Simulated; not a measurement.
# Transmission over the surface Brillouin zone: Σ11(113) grain boundary in fcc Rh with C (interstitial)

Electrons pass Σ11(113) grain boundary in fcc Rh with C (interstitial) along the stacking direction (PBE). Each point is one wave vector in the plane, which is kept on the way through; one spin is counted, at the Fermi level. The mesh has 24 × 24 points. The cell repeats in the plane, so there is one such atom to every 12 Å².

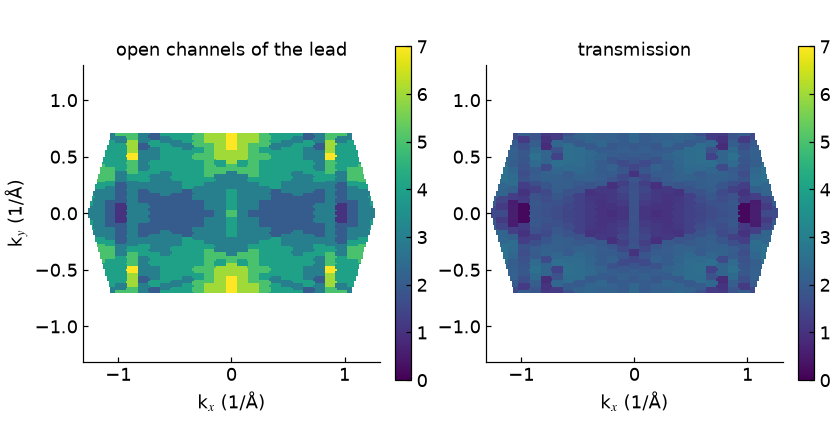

Averaged over the zone the lead offers 3.58 channels a cell and 1.8 pass, 50 %.

Values given without a source come from calculations.

The run (SCF and transmission, PBE, Rh38C, 39 atoms, k-mesh 10×10×1, cutoff 420 eV) took 6.8 min on 4 threads of Intel Xeon 6975P-C (Granite Rapids), shared host.
